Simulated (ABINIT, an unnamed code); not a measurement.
## Tl2Te (Fm-3m): response to strain, field and displacements

Aim: elastic and dielectric response of Tl2Te (Fm-3m).

Main program and level: ABINIT 10.8.3; DFT LDA, scalar-relativistic, plane waves, HGH norm-conserving pseudopotentials.

The structure was built from a prototype and need not be the compound's stable phase.

## 1. The structure

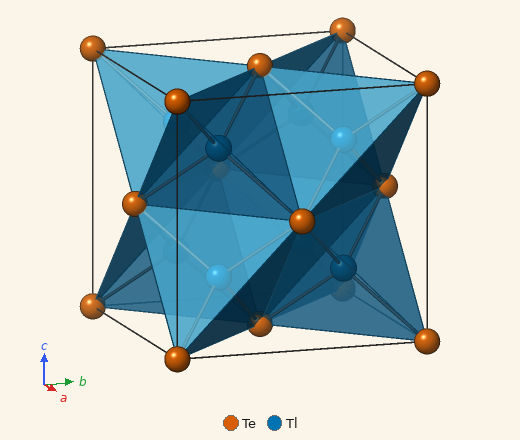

The starting structure, seen slightly off an axis (tellurium orange, thallium blue). This picture shows the conventional cell, with its axes. Some periodic images of atoms are drawn too.

## 2. Relaxation

The harmonic expansion needs vanishing forces, and a free crystal bears no stress, so cell and atoms are brought to rest. Stress is more sensitive to the basis than forces are: the last 3 Ha under the cutoff are smoothed with ecutsm.

The starting cell comes from a relaxation made beforehand in the unnamed code (LDA, PseudoDojo NC).

Input file relax.abi:

```
# relaxation
ionmov 2
optcell 2
dilatmx 1.08
ntime 40
tolmxf 1.0d-05
tolvrs 1.0d-14
prtwf 0
prtden 0
chksymtnons 0

# basis, mesh and filling
ecut 26.0
ecutsm 3.0
ixc 7
ngkpt 8 8 8
nshiftk 1
shiftk 0.0 0.0 0.0
istwfk *1
occopt 1
nband 6
nstep 100
diemac 9.0
prtebands 0
prtgsr 0
useylm 1

# cell and atoms
acell 10.07295492 10.07295492 10.07295492
rprim 
    0.0 0.7071067812 0.7071067812
    0.7071067812 0.0 0.7071067812
    0.7071067812 0.7071067812 0.0
ntypat 2
znucl 52 81
natom 3
typat 1 2 2
xred 
    0.0 0.0 0.0
    0.25 0.25 0.25
    0.75 0.75 0.75
pp_dirpath "./pseudo"
pseudos "Te.hgh, Tl.hgh"
```

Command:

```sh
OMP_NUM_THREADS=1 mpirun -n 4 abinit relax.abi > relax.log
```

Numbers of over 12 decimals in the logs are rounded to 6 here.

relax.abo, the main output file:

```text
[banners, grids, parts of the stress and lines that vanish by symmetry left out]
- input  file    -> relax.abi
- output file    -> relax.abo
- root for input  files -> relaxi
[...]
Symmetries : space group Fm -3 m (#225); Bravais cF (face-center cubic)
[...]
mpw =        5795          nfft =      125000          nkpt =          29
[...]
== DATASET  1 ==================================================================
[...]
cutoff_energies: {ecut:  26.0, pawecutdg:  -1.0, }
[...]
Exchange-correlation functional for the present dataset will be:
  LDA: Perdew-Wang 92 LSD fit to Ceperley-Alder data - ixc=7
[...]
ETOT  1  -12.546897910902    -1.255E+01 5.245E-02 2.543E+02
 ETOT  2  -12.589297548383    -4.240E-02 9.580E-04 4.945E+01
 ETOT  3  -12.594038948909    -4.741E-03 2.270E-04 3.459E+00
 ETOT  4  -12.594205929357    -1.670E-04 1.708E-05 1.687E-01
 ETOT  5  -12.594215419538    -9.490E-06 8.617E-06 2.639E-03
[...]
At SCF step   25       vres2   =  1.64E-15 < tolvrs=  1.00E-14 =>converged.
[...]
sigma(1 1)=  4.11961512E-05  sigma(3 2)=  0.00000000E+00
  sigma(2 2)=  4.11961512E-05  sigma(3 1)=  0.00000000E+00
  sigma(3 3)=  4.11961512E-05  sigma(2 1)=  0.00000000E+00
[...]
convergence: {deltae: -1.563E-13, res2:  1.640E-15, residm:  2.865E-16, diffor: null, }
etotal    :  -1.25942167E+01
[...]
ETOT  1  -12.594309249057    -1.259E+01 4.228E-04 1.394E-01
[...]
At SCF step   10       vres2   =  1.69E-15 < tolvrs=  1.00E-14 =>converged.
[...]
sigma(1 1)=  3.84407063E-05  sigma(3 2)=  0.00000000E+00
  sigma(2 2)=  3.84407063E-05  sigma(3 1)=  0.00000000E+00
  sigma(3 3)=  3.84407063E-05  sigma(2 1)=  0.00000000E+00
[...]
convergence: {deltae: -2.309E-13, res2:  1.687E-15, residm:  4.175E-16, diffor: null, }
etotal    :  -1.25943233E+01
[...]
ETOT  1  -12.592837480381    -1.259E+01 1.221E-03 2.213E+01
[...]
At SCF step   12       vres2   =  2.36E-15 < tolvrs=  1.00E-14 =>converged.
[...]
sigma(1 1)= -3.48211572E-06  sigma(3 2)=  0.00000000E+00
  sigma(2 2)= -3.48211572E-06  sigma(3 1)=  0.00000000E+00
  sigma(3 3)= -3.48211572E-06  sigma(2 1)=  0.00000000E+00
[...]
convergence: {deltae: -2.593E-13, res2:  2.358E-15, residm:  2.088E-16, diffor: null, }
etotal    :  -1.25949656E+01
[...]
ETOT  1  -12.594955808105    -1.259E+01 3.499E-09 1.452E-01
[...]
At SCF step   10       vres2   =  6.62E-16 < tolvrs=  1.00E-14 =>converged.
[...]
sigma(1 1)=  2.45114967E-07  sigma(3 2)=  0.00000000E+00
  sigma(2 2)=  2.45114967E-07  sigma(3 1)=  0.00000000E+00
  sigma(3 3)=  2.45114967E-07  sigma(2 1)=  0.00000000E+00
[...]
convergence: {deltae:  2.895E-13, res2:  6.617E-16, residm:  1.469E-16, diffor: null, }
etotal    :  -1.25949699E+01
[...]
ETOT  1  -12.594969893375    -1.259E+01 2.002E-11 6.307E-04
[...]
ETOT  7  -12.594969954668    -2.522E-13 1.106E-15 7.366E-14
 ETOT  8  -12.594969954668     3.908E-14 6.830E-17 1.379E-15
 At SCF step    8       vres2   =  1.38E-15 < tolvrs=  1.00E-14 =>converged.
[...]
sigma(1 1)=  1.35139119E-09  sigma(3 2)=  0.00000000E+00
  sigma(2 2)=  1.35139119E-09  sigma(3 1)=  0.00000000E+00
  sigma(3 3)=  1.35139119E-09  sigma(2 1)=  0.00000000E+00
[...]
convergence: {deltae:  3.908E-14, res2:  1.379E-15, residm:  6.830E-17, diffor: null, }
etotal    :  -1.25949700E+01
[...]
At Broyd/MD step   5, gradients are converged :
[...]
sigma(1 1)=  1.35139119E-09  sigma(3 2)=  0.00000000E+00
  sigma(2 2)=  1.35139119E-09  sigma(3 1)=  0.00000000E+00
  sigma(3 3)=  1.35139119E-09  sigma(2 1)=  0.00000000E+00
[...]
- sigma(1 1)=  3.97593014E-05  sigma(3 2)=  0.00000000E+00
- sigma(2 2)=  3.97593014E-05  sigma(3 1)=  0.00000000E+00
- sigma(3 3)=  3.97593014E-05  sigma(2 1)=  0.00000000E+00
[...]
fcart     -0.0000000000E+00 -0.0000000000E+00 -0.0000000000E+00
           strten      1.3513911869E-09  1.3513911871E-09  1.3513911873E-09
================================================================================

[key lines of the parts left out:]
pressure_GPa:  -3.9759E-05
Total energy (etotal) [Ha]= -1.25949699546682E+01
```

Run time: 86 s. Hardware: 4 MPI ranks of Intel Xeon at 2.70GHz, shared host.

Relaxation path:

```
step  energy less that of the first step (eV)  largest force (eV/Å)  volume (Å³)
   1                                   0.0000                0.0000       107.09
   2                                  -0.0029                0.0000       106.70
   3                                  -0.0204                0.0000       101.55
   4                                  -0.0205                0.0000       101.95
   5                                  -0.0205                0.0000       101.92
```

```
conventional cell, symmetrised  before  after  change
                         a (Å)   7.538  7.415  -1.6 %
                         b (Å)   7.538  7.415  -1.6 %
                         c (Å)   7.538  7.415  -1.6 %
              volume (Å³/atom)   35.70  33.97  -4.8 %
```

The relaxed structure:

```cif
data_structure
_symmetry_space_group_name_H-M 'P 1'
_symmetry_Int_Tables_number 1
_cell_length_a 5.2432
_cell_length_b 5.2432
_cell_length_c 5.2432
_cell_angle_alpha 60.000
_cell_angle_beta 60.000
_cell_angle_gamma 60.000
_cell_volume 101.92
loop_
_atom_site_label
_atom_site_type_symbol
_atom_site_fract_x
_atom_site_fract_y
_atom_site_fract_z
_atom_site_occupancy
Te1 Te 0.00000 0.00000 0.00000 1
Tl2 Tl 0.25000 0.25000 0.25000 1
Tl3 Tl 0.75000 0.75000 0.75000 1
```

Read from the output:

```
volume per atom : 33.97 Å³
pressure        : -3.98e-5 GPa
```

The volume changes by -4.8 % from the cell with which this run began.

## 3. Self-consistent run for the response

The response is built on these wavefunctions, so the potential is converged far more tightly than an energy would need. The mesh is shifted off Γ, since shifted meshes converge sums over the zone faster. ecutsm smooths the kinetic energy at the cutoff, which the strain response needs since the basis changes with the cell.

Input file gs.abi:

```
# ground state
tolvrs 1.0d-16
prtden 1
prtwf 1

# basis, mesh and filling
ecut 26.0
ecutsm 3.0
ixc 7
ngkpt 6 6 6
nshiftk 4
shiftk 
    0.5 0.5 0.5
    0.5 0.0 0.0
    0.0 0.5 0.0
    0.0 0.0 0.5
istwfk *1
occopt 1
nband 6
nstep 100
diemac 9.0
prtebands 0
prtgsr 0
useylm 1

# cell and atoms
acell 9.90817178 9.90817178 9.90817178
rprim 
    0.0 0.7071067812 0.7071067812
    0.7071067812 0.0 0.7071067812
    0.7071067812 0.7071067812 0.0
ntypat 2
znucl 52 81
natom 3
typat 1 2 2
xred 
    0.0 0.0 0.0
    0.25 0.25 0.25
    0.75 0.75 0.75
pp_dirpath "./pseudo"
pseudos "Te.hgh, Tl.hgh"
```

Command:

```sh
OMP_NUM_THREADS=1 mpirun -n 4 abinit gs.abi > gs.log
```

gs.abo, the main output file:

```text
[banners, grids, parts of the stress and lines that vanish by symmetry left out]
- input  file    -> gs.abi
- output file    -> gs.abo
- root for input  files -> gsi
[...]
Symmetries : space group Fm -3 m (#225); Bravais cF (face-center cubic)
[...]
mpw =        4380          nfft =      110592          nkpt =          28
[...]
== DATASET  1 ==================================================================
[...]
cutoff_energies: {ecut:  26.0, pawecutdg:  -1.0, }
[...]
Exchange-correlation functional for the present dataset will be:
  LDA: Perdew-Wang 92 LSD fit to Ceperley-Alder data - ixc=7
[...]
ETOT  1  -12.543945373672    -1.254E+01 4.793E-02 2.498E+02
 ETOT  2  -12.589159817405    -4.521E-02 8.828E-05 5.230E+01
 ETOT  3  -12.594739754317    -5.580E-03 1.142E-04 3.216E+00
 ETOT  4  -12.594918317670    -1.786E-04 2.757E-05 1.428E-01
 ETOT  5  -12.594930313074    -1.200E-05 2.504E-06 1.054E-02
[...]
ETOT 21  -12.594932957310    -1.403E-13 2.002E-18 1.980E-16
 ETOT 22  -12.594932957310     1.670E-13 2.038E-18 1.541E-17
 At SCF step   22       vres2   =  1.54E-17 < tolvrs=  1.00E-16 =>converged.
[...]
sigma(1 1)=  2.38481135E-06  sigma(3 2)=  0.00000000E+00
  sigma(2 2)=  2.38481135E-06  sigma(3 1)=  0.00000000E+00
  sigma(3 3)=  2.38481135E-06  sigma(2 1)=  0.00000000E+00
[...]
convergence: {deltae:  1.670E-13, res2:  1.541E-17, residm:  2.038E-18, diffor: null, }
etotal    :  -1.25949330E+01
[...]
sigma(1 1)=  2.38481135E-06  sigma(3 2)=  0.00000000E+00
  sigma(2 2)=  2.38481135E-06  sigma(3 1)=  0.00000000E+00
  sigma(3 3)=  2.38481135E-06  sigma(2 1)=  0.00000000E+00
[...]
- sigma(1 1)=  7.01635722E-02  sigma(3 2)=  0.00000000E+00
- sigma(2 2)=  7.01635722E-02  sigma(3 1)=  0.00000000E+00
- sigma(3 3)=  7.01635722E-02  sigma(2 1)=  0.00000000E+00
[...]
fcart     -0.0000000000E+00 -0.0000000000E+00 -0.0000000000E+00
           strten      2.3848113474E-06  2.3848113474E-06  2.3848113474E-06
================================================================================

[key lines of the parts left out:]
pressure_GPa:  -7.0164E-02
```

Run time: 27 s. Hardware: 4 MPI ranks; 1.7 min of CPU time.

Numbers from this step:

* pressure: -0.07016 GPa

The cell stands at -0.070 GPa, close enough for phonons.

## 4. Empty bands

Empty bands on the ground state's density check that the gap assumed so far is there in this cell.

Input file gap.abi:

```
# empty bands on the ground state's density
iscf -2
getden_filepath "gso_DEN"
tolwfr 1.0d-12
nbdbuf 2
prtwf 0

# basis, mesh and filling
ecut 26.0
ecutsm 3.0
ixc 7
ngkpt 8 8 8
nshiftk 1
shiftk 0.0 0.0 0.0
istwfk *1
occopt 1
nband 10
nstep 100
diemac 9.0
prtebands 0
prtgsr 0
useylm 1

# cell and atoms
acell 9.90817178 9.90817178 9.90817178
rprim 
    0.0 0.7071067812 0.7071067812
    0.7071067812 0.0 0.7071067812
    0.7071067812 0.7071067812 0.0
ntypat 2
znucl 52 81
natom 3
typat 1 2 2
xred 
    0.0 0.0 0.0
    0.25 0.25 0.25
    0.75 0.75 0.75
pp_dirpath "./pseudo"
pseudos "Te.hgh, Tl.hgh"
```

Command:

```sh
OMP_NUM_THREADS=1 mpirun -n 4 abinit gap.abi > gap.log
```

gap.abo, the main output file:

```text
[banners, grids, parts of the stress and lines that vanish by symmetry left out]
- input  file    -> gap.abi
- output file    -> gap.abo
- root for input  files -> gapi
[...]
Symmetries : space group Fm -3 m (#225); Bravais cF (face-center cubic)
[...]
mpw =        4380          nfft =      110592          nkpt =          29
[...]
== DATASET  1 ==================================================================
[...]
cutoff_energies: {ecut:  26.0, pawecutdg:  -1.0, }
[...]
Exchange-correlation functional for the present dataset will be:
  LDA: Perdew-Wang 92 LSD fit to Ceperley-Alder data - ixc=7
[...]
-outvars: echo values of variables after computation
            acell      9.9081717800E+00  9.9081717800E+00  9.9081717800E+00 Bohr
================================================================================
```

It took 9.9 s on 4 MPI ranks; 38 s of CPU time.

This step gave:

```
gap on the k-mesh : 0.1929 eV
```

In this cell the gap on the mesh is 0.19 eV, indirect (smallest direct 0.41 eV), so fixed occupations hold.

## 5. Linear response at Γ

The derivative of the wavefunctions by k comes first, since the response to a field is built on it; then the field and the displacements that symmetry doesn't supply are solved at q = 0. Strain perturbations add the elastic tensor; with an inversion centre the piezoelectric one vanishes.

It reads the wavefunctions written in step 3.

Input file dfpt_gamma.abi:

```
ndtset 2

# common to the responses
getwfk_filepath "gso_WFK"
kptopt 2
nqpt 1
qpt 0.0 0.0 0.0
asr 0
chneut 0

# d/dk
rfelfd1 2
rfdir1 1 1 1
iscf1 -3
tolwfr1 1.0d-20

# displacements, field, strain
rfphon2 1
rfatpol2 1 3
rfdir2 1 1 1
rfelfd2 3
getddk2 1
rfstrs2 3
tolvrs2 1.0d-10
prtwf2 0

# basis, mesh and filling
ecut 26.0
ecutsm 3.0
ixc 7
ngkpt 6 6 6
nshiftk 4
shiftk 
    0.5 0.5 0.5
    0.5 0.0 0.0
    0.0 0.5 0.0
    0.0 0.0 0.5
istwfk *1
occopt 1
nband 6
nstep 100
diemac 9.0
prtebands 0
prtgsr 0
useylm 1

# cell and atoms
acell 9.90817178 9.90817178 9.90817178
rprim 
    0.0 0.7071067812 0.7071067812
    0.7071067812 0.0 0.7071067812
    0.7071067812 0.7071067812 0.0
ntypat 2
znucl 52 81
natom 3
typat 1 2 2
xred 
    0.0 0.0 0.0
    0.25 0.25 0.25
    0.75 0.75 0.75
pp_dirpath "./pseudo"
pseudos "Te.hgh, Tl.hgh"
```

Command:

```sh
OMP_NUM_THREADS=1 mpirun -n 4 abinit dfpt_gamma.abi > dfpt_gamma.log
```

dfpt_gamma.abo, the main output file:

```text
[banners, grids, parts of the stress and lines that vanish by symmetry left out]
- input  file    -> dfpt_gamma.abi
- output file    -> dfpt_gamma.abo
- root for input  files -> dfpt_gammai
[...]
DATASET    1 : space group Fm -3 m (#225); Bravais cF (face-center cubic)
[...]
nfft =      110592          nkpt =         432
[...]
DATASET    2 : space group Fm -3 m (#225); Bravais cF (face-center cubic)
[...]
nfft =      110592          nkpt =         432
[...]
== DATASET  1 ==================================================================
[...]
cutoff_energies: {ecut:  26.0, pawecutdg:  -1.0, }
[...]
Exchange-correlation functional for the present dataset will be:
  LDA: Perdew-Wang 92 LSD fit to Ceperley-Alder data - ixc=7
[...]
- 81.00000   3.00000     10605                znucl, zion, pspdat
[...]
Perturbation : derivative vs k along direction   1
[...]
-ETOT  1  -8.740097     -8.740E+00 5.436E-01 0.000E+00
 ETOT  2  -8.815711     -7.561E-02 4.043E-02 0.000E+00
 ETOT  3  -8.822783     -7.072E-03 7.647E-03 0.000E+00
 ETOT  4  -8.823821     -1.038E-03 2.043E-03 0.000E+00
 ETOT  5  -8.823993     -1.712E-04 3.482E-04 0.000E+00
[...]
At SCF step   29   max residual=  9.98E-21 < tolwfr=  1.00E-20 =>converged.
[...]
Perturbation : derivative vs k along direction   2
[...]
-ETOT  1  -8.740097     -8.740E+00 5.436E-01 0.000E+00
[...]
At SCF step   29   max residual=  9.98E-21 < tolwfr=  1.00E-20 =>converged.
[...]
Perturbation : derivative vs k along direction   3
[...]
-ETOT  1  -8.740097     -8.740E+00 5.436E-01 0.000E+00
[...]
At SCF step   29   max residual=  9.98E-21 < tolwfr=  1.00E-20 =>converged.
[...]
1        1       7.6664913118   -0.0000000000
     1        2       3.8332456559    0.0000000000
     1        3       3.8332456559   -0.0000000000
     2        1       3.8332456559    0.0000000000
     2        2       7.6664913118    0.0000000000
     2        3       3.8332456559    0.0000000000
     3        1       3.8332456559   -0.0000000000
     3        2       3.8332456559    0.0000000000
     3        3       7.6664913118   -0.0000000000
[...]
== DATASET  2 ==================================================================
[...]
cutoff_energies: {ecut:  26.0, pawecutdg:  -1.0, }
[...]
Exchange-correlation functional for the present dataset will be:
  LDA: Perdew-Wang 92 LSD fit to Ceperley-Alder data - ixc=7
[...]
Perturbation : displacement of atom   1   along direction   1
[...]
-ETOT  1   117.61487652580     -2.445E+02 1.010E+01 5.168E+05
[...]
At SCF step   18       vres2   =  2.68E-11 < tolvrs=  1.00E-10 =>converged.
[...]
Perturbation : displacement of atom   2   along direction   1
[...]
-ETOT  1   9.779743     -4.264E+01 3.808E-01 3.940E+04
[...]
At SCF step   13       vres2   =  1.29E-11 < tolvrs=  1.00E-10 =>converged.
[...]
Perturbation : homogeneous electric field along direction   1
[...]
-ETOT  1  -1193.6094209761     -1.194E+03 1.207E+03 2.630E+05
[...]
At SCF step   21       vres2   =  1.55E-12 < tolvrs=  1.00E-10 =>converged.
[...]
-ETOT  1   3.386496     -9.080E+00 1.987E+00 1.047E+04
[...]
At SCF step   15       vres2   =  6.76E-11 < tolvrs=  1.00E-10 =>converged.
[...]
-ETOT  1   3.386591     -9.080E+00 1.987E+00 1.047E+04
[...]
-ETOT  1   3.387228     -9.079E+00 1.987E+00 1.048E+04
[...]
-ETOT  1  0.947974     -5.743E+00 1.022E+00 3.118E+03
[...]
-ETOT  1  0.947976     -5.743E+00 1.022E+00 3.118E+03
[...]
At SCF step   16       vres2   =  3.72E-11 < tolvrs=  1.00E-10 =>converged.
[...]
-ETOT  1  0.947987     -5.743E+00 1.022E+00 3.118E+03
[...]
ETOT 15  0.237462     -1.298E-11 6.066E-11 3.622E-10
 ETOT 16  0.237462     -3.471E-12 8.938E-12 3.762E-11
 At SCF step   16       vres2   =  3.76E-11 < tolvrs=  1.00E-10 =>converged.
[...]
Dielectric tensor, in cartesian coordinates,
[...]
1    5   1    5        39.6177134398        -0.0000000000
   1    5   2    5        -0.0000000000        -0.0000000000
   1    5   3    5        -0.0000000000        -0.0000000000
   2    5   1    5        -0.0000000000        -0.0000000000
   2    5   2    5        39.6177134398        -0.0000000000
   2    5   3    5        -0.0000000000        -0.0000000000
   3    5   1    5        -0.0000000000        -0.0000000000
   3    5   2    5        -0.0000000000        -0.0000000000
   3    5   3    5        39.6177134398        -0.0000000000
  Effective charges, in cartesian coordinates,
[...]
1    1   1    5        -3.4536695818         0.0000000000
   2    1   1    5         0.0000000000         0.0000000000
   3    1   1    5        -0.0000000000         0.0000000000
   1    2   1    5         1.7951406180         0.0000000000
   2    2   1    5         0.0000000000         0.0000000000
[...]
Effective charges, in cartesian coordinates,
[...]
Rigid-atom elastic tensor , in cartesian coordinates,
[...]
Rigid-atom proper piezoelectric tensor, in cartesian coordinates,
[...]
2    5   2    7         0.0000000000         0.0000000000
   2    5   3    7         0.0000000000         0.0000000000
   3    5   1    6         0.0000000000         0.0000000000
   3    5   2    6         0.0000000000         0.0000000000
   3    5   3    6         0.0000000000         0.0000000000
   3    5   1    7         0.0000000000         0.0000000000
   3    5   2    7         0.0000000000         0.0000000000
   3    5   3    7         0.0000000000         0.0000000000
  Phonon wavevector (reduced coordinates) :  0.00000  0.00000  0.00000
 Phonon energies in Hartree :
[...]
Phonon frequencies in cm-1    :
-  5.347116E-02  5.347240E-02  5.347610E-02  6.019425E+01  6.019425E+01
-  6.019425E+01  8.481922E+01  8.481922E+01  8.481922E+01
  Phonon at Gamma, with non-analyticity in the
[...]
Phonon energies in Hartree :
[...]
Phonon frequencies in cm-1    :
-  5.347116E-02  5.347240E-02  5.939339E-01  6.019425E+01  6.019425E+01
-  6.019425E+01  8.481922E+01  8.481922E+01  9.336681E+01
  Phonon at Gamma, with non-analyticity in the
[...]
Phonon energies in Hartree :
[...]
Phonon frequencies in cm-1    :
-  5.347116E-02  5.347610E-02  5.939336E-01  6.019425E+01  6.019425E+01
-  6.019425E+01  8.481922E+01  8.481922E+01  9.336681E+01
  Phonon at Gamma, with non-analyticity in the
[...]
Phonon energies in Hartree :
[...]
Phonon frequencies in cm-1    :
-  5.347240E-02  5.347610E-02  5.939335E-01  6.019425E+01  6.019425E+01
-  6.019425E+01  8.481922E+01  8.481922E+01  9.336681E+01
[...]
fcart2     0.0000000000E+00  0.0000000000E+00  0.0000000000E+00
           strten2     0.0000000000E+00  0.0000000000E+00  0.0000000000E+00
================================================================================
```

Elapsed: 28 min, on 4 MPI ranks; 1.9 h of CPU time.

Numbers from this step:

| Quantity | Value |
| --- | --- |
| miss of the charge sum rule | 0.1366 e |
| largest acoustic frequency at the zone centre before the sum rule | 0.05 cm⁻¹ |
| highest optical zone-centre mode (no LO-TO term) | 84.82 cm⁻¹ |
| lowest optical zone-centre mode | 60.19 cm⁻¹ |
| mean high-frequency dielectric constant | 39.62 |
| largest Born charge in size (third of the trace) | 3.454 e |

Born charge (rows field, columns displacement), before the sum rule (e), principal values of the symmetric part by kind of site:

```
atom  atoms with these values    low  middle   high   mean
 Te1                        1  -3.45   -3.45  -3.45  -3.45
 Tl2                        2   1.80    1.80   1.80   1.80
```

In full for Tl2:

```
1.80 0.00 0.00
0.00 1.80 0.00
0.00 0.00 1.80
```

High-frequency dielectric tensor:

```
39.62  0.00  0.00
 0.00 39.62  0.00
 0.00  0.00 39.62
```

The acoustic modes at Γ come out as far as 0.1 cm⁻¹ from zero, where they should vanish, a small numerical error; the Born charges miss their sum rule by 0.14 e, too much: mesh or cutoff is short for the field response.

(Continued in part 2 of 3.)

[Host names and launcher messages were left out of these logs when they were recorded.]

[Logs are printed without paths, hosts, clocks, repeated set-up lines and the standing remarks that a program may print on its own settings, such as how far it seeks lower states.]

[Hosts, paths, dates, database ids (printed as entryN), source tags and the programs' standing remarks are cut or masked in the printed files.]
